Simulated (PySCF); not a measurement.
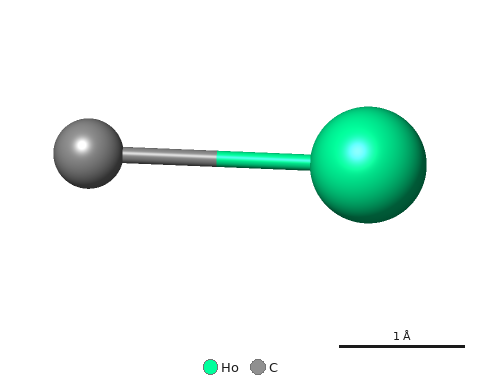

A diatomic species, drawn at its r2SCAN/x2c-SVPall (UKS) bond length. State: neutral, sextet. Singly occupied orbitals: π↑↑↑ δ↑ φ↑. Program: PySCF 2.14.0; spin-free X2C-1e, Gaussian nucleus.

Give the equilibrium distance, the harmonic wavenumber and the dissociation energy to ground-configuration atoms with B3LYP/x2c-SVPall (UKS); BP86/x2c-SVPall (UKS); HSE06/x2c-SVPall (UKS); PBE/x2c-SVPall (UKS); PBE0/x2c-SVPall (UKS); r2SCAN/x2c-SVPall (UKS).

The species is CHo.

```
                  level  r_e (Å)  ω_e (cm⁻¹)  D_e (eV)
 B3LYP/x2c-SVPall (UKS)    2.328         385      2.16
  BP86/x2c-SVPall (UKS)    2.225         436      2.74
 HSE06/x2c-SVPall (UKS)    2.330         405      2.46
   PBE/x2c-SVPall (UKS)    2.220         438      2.83
  PBE0/x2c-SVPall (UKS)    2.328         407      2.47
r2SCAN/x2c-SVPall (UKS)    2.241         414      3.07
```

The determinant isn't a pure spin state (⟨S²⟩ up to 9.60).
